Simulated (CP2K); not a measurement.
# C3H4F2 (SMILES C/C(F)=C/F): GFN2-xTB

Aim: the energy change on altering one bond length of C3H4F2 at GFN2-xTB, from 2 runs. 

The calculation is run with CP2K 2026.2.

4 further runs of the same task are left out: 2 that didn't finish, 2 set aside as unsound or not needed.

**1. The molecule**

The species is C3H4F2 (9 atoms), meant as a singlet with charge 0. As SMILES, `C/C(F)=C/F`. The coordinates come from a PBE0-D4/def2-TZVP relaxation.

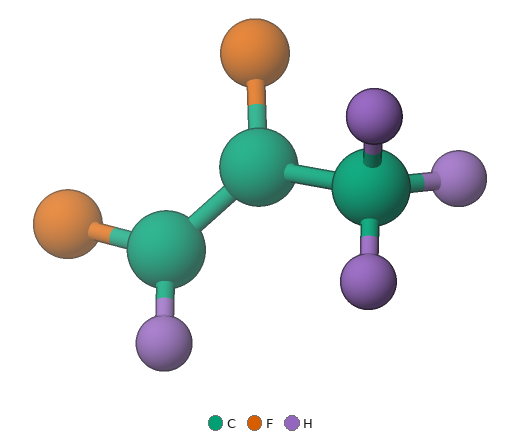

Viewed from a chosen angle; carbon teal, fluorine orange, hydrogen purple.

**2. A single-point energy at GFN2-xTB**

molecule.xyz reads:

```xyz
9

C      0.766000    -0.538500     0.678800
C      0.118800     0.302000    -0.350000
F      0.973700     0.962100    -1.142100
C     -1.184900     0.440400    -0.533100
F     -1.690600     1.221500    -1.488200
H      1.405700    -1.291600     0.210700
H      1.392600     0.072900     1.333800
H      0.016700    -1.045800     1.286400
H     -1.924000    -0.065400     0.072700
```

qs.inp reads:

```
&GLOBAL
  PROJECT_NAME qs
  RUN_TYPE ENERGY
  PRINT_LEVEL MEDIUM
&END

&FORCE_EVAL
  METHOD Quickstep
  &DFT
    CHARGE 0
    MULTIPLICITY 1
    &QS
      METHOD XTB
      EPS_DEFAULT 1.0E-10
      &XTB
        GFN_TYPE TBLITE
        &TBLITE
          METHOD GFN2
        &END
        CHECK_ATOMIC_CHARGES F
      &END
    &END
    &POISSON
      PERIODIC NONE
      POISSON_SOLVER ANALYTIC
    &END
    &SCF
      SCF_GUESS ATOMIC
      EPS_SCF 1.0E-07
      MAX_SCF 150
      ADDED_MOS 8
      &DIAGONALIZATION
        ALGORITHM STANDARD
      &END
      &MIXING
        METHOD DIRECT_P_MIXING
        ALPHA 0.4
      &END
      &SMEAR ON
        METHOD FERMI_DIRAC
        ELECTRONIC_TEMPERATURE [K] 300
      &END
    &END
    &PRINT
      &MOMENTS
        PERIODIC F
        REFERENCE COM
        MAX_MOMENT 1
      &END
      &MO ON
        ENERGIES T
        OCCUPATION_NUMBERS T
        NDIGITS 6
        &EACH
          QS_SCF 0
        &END
        ADD_LAST NUMERIC
      &END
      &HIRSHFELD OFF
      &END
    &END
  &END
  &SUBSYS
    &CELL
      ABC [angstrom] 15.3 14.5 14.8
      PERIODIC NONE
    &END
    &TOPOLOGY
      COORD_FILE_NAME molecule.xyz
      COORD_FILE_FORMAT XYZ
      &CENTER_COORDINATES
      &END
    &END
  &END
&END
```

Run with:

```
$ OMP_NUM_THREADS=1 cp2k.psmp -i qs.inp > qs.out 2>&1
```

The program printed:

```text
CP2K| version string:                                       CP2K version 2026.2
[...]
 GLOBAL| Method name                                                        CP2K
[...]
 GLOBAL| Run type                                                         ENERGY
[...]
                             - Atoms:                                          9
[...]
                             - Spherical basis functions:                     24
[...]
 Number of electrons:                                                         30
[...]
  *** SCF run converged in    13 steps ***
[...]
  Fermi energy:                                                -0.26219284795416
[...]
 TB_DIPOLE| Moment [Debye]          0.25863952      -2.11754712       2.57594591
 TB_DIPOLE| Derivative [a.u.]       0.00000000       0.00000000       0.00000000
[...]
 ENERGY| Total FORCE_EVAL ( QS ) energy [hartree]            -17.892764306057373
[...]
```

Wall time 0.22 s (1 thread of Arm Neoverse V2, shared host).

**3. The distorted shape at the same level**

molecule.xyz reads:

```xyz
9

C      1.283740    -1.210874     1.501808
C      0.118800     0.302000    -0.350000
F      0.973700     0.962100    -1.142100
C     -1.184900     0.440400    -0.533100
F     -1.690600     1.221500    -1.488200
H      1.923440    -1.963974     1.033708
H      1.910340    -0.599474     2.156808
H      0.534440    -1.718174     2.109408
H     -1.924000    -0.065400     0.072700
```

job.inp reads:

```
&FORCE_EVAL
 METHOD Quickstep
 &DFT
  CHARGE 0
  MULTIPLICITY 1
  &QS
   METHOD XTB
   EPS_DEFAULT 1.0E-10
   &XTB
    GFN_TYPE TBLITE
    &TBLITE
     METHOD GFN2
    &END TBLITE
    CHECK_ATOMIC_CHARGES F
   &END XTB
  &END QS
  &POISSON
   PERIODIC NONE
   POISSON_SOLVER ANALYTIC
  &END POISSON
  &SCF
   SCF_GUESS ATOMIC
   EPS_SCF 1.0E-07
   MAX_SCF 150
   ADDED_MOS 8
   &DIAGONALIZATION
    ALGORITHM STANDARD
   &END DIAGONALIZATION
   &MIXING
    METHOD DIRECT_P_MIXING
    ALPHA 0.4
   &END MIXING
   &SMEAR ON
    METHOD FERMI_DIRAC
    ELECTRONIC_TEMPERATURE [K] 300
   &END SMEAR
  &END SCF
  &PRINT
   &MOMENTS
    PERIODIC F
    REFERENCE COM
    MAX_MOMENT 1
   &END MOMENTS
   &MO ON
    ENERGIES T
    OCCUPATION_NUMBERS T
    NDIGITS 6
    &EACH
     QS_SCF 0
    &END EACH
    ADD_LAST NUMERIC
   &END MO
   &HIRSHFELD OFF
   &END HIRSHFELD
  &END PRINT
 &END DFT
 &SUBSYS
  &CELL
   ABC [angstrom] 15.8 15.2 15.6
   PERIODIC NONE
  &END CELL
  &TOPOLOGY
   COORD_FILE_NAME molecule.xyz
   COORD_FILE_FORMAT XYZ
   &CENTER_COORDINATES
   &END CENTER_COORDINATES
  &END TOPOLOGY
 &END SUBSYS
&END FORCE_EVAL

&GLOBAL
 PROJECT job
 RUN_TYPE ENERGY
 PRINT_LEVEL MEDIUM
&END GLOBAL
```

Run with:

```
$ OMP_NUM_THREADS=1 cp2k.psmp job.inp > job.out
```

The program printed:

```text
CP2K| version string:                                       CP2K version 2026.2
[...]
 GLOBAL| Method name                                                        CP2K
[...]
 GLOBAL| Run type                                                         ENERGY
[...]
                             - Atoms:                                          9
[...]
                             - Spherical basis functions:                     24
[...]
 Number of electrons:                                                         30
[...]
  *** SCF run converged in    17 steps ***
[...]
  Fermi energy:                                                -0.38308303611138
[...]
 TB_DIPOLE| Moment [Debye]          0.38881646      -2.18464646       2.65903191
 TB_DIPOLE| Derivative [a.u.]       0.00000000       0.00000000       0.00000000
[...]
 ENERGY| Total FORCE_EVAL ( QS ) energy [hartree]            -17.713824048962515
[...]
```

Run time: 0.22 s. Hardware: 1 thread of Arm Neoverse V2, shared host.

**4. Outcome**

Level: GFN2-xTB.

| quantity | value |
| --- | --- |
| first shape: total energy | -17.89276 Eh |
| first shape: dipole moment (from atomic charges alone) | 3.34 D |
| first shape: HOMO energy | -11.29 eV |
| first shape: LUMO energy | -6.24 eV |
| first shape: HOMO–LUMO gap | 5.05 eV |
| first shape: dispersion energy | -9.43 kJ/mol |
| distorted shape: total energy | -17.71382 Eh |
| distorted shape: dipole moment (from atomic charges alone) | 3.46 D |
| distorted shape: HOMO energy | -11.19 eV |
| distorted shape: LUMO energy | -9.66 eV |
| distorted shape: HOMO–LUMO gap | 1.52 eV |
| distorted shape: dispersion energy | -8.50 kJ/mol |
| energy change with the C1–C2 bond stretched from 1.478 to 2.660 Å | 4.869 eV |

In words: One bond (distorted shape) is far stretched, which a spin-restricted single reference describes badly. With the C1–C2 bond stretched from 1.478 to 2.660 Å the energy rises by 4.87 eV (470 kJ/mol). The first shape isn't relaxed at this level, so the change isn't measured from a minimum. A restricted reference can't describe the breaking bond well at this length. The dipole (first shape) comes from point charges on the atoms alone, without atomic dipoles, so it is partial. The dipole (distorted shape) comes from point charges on the atoms alone, without atomic dipoles, so it is partial.
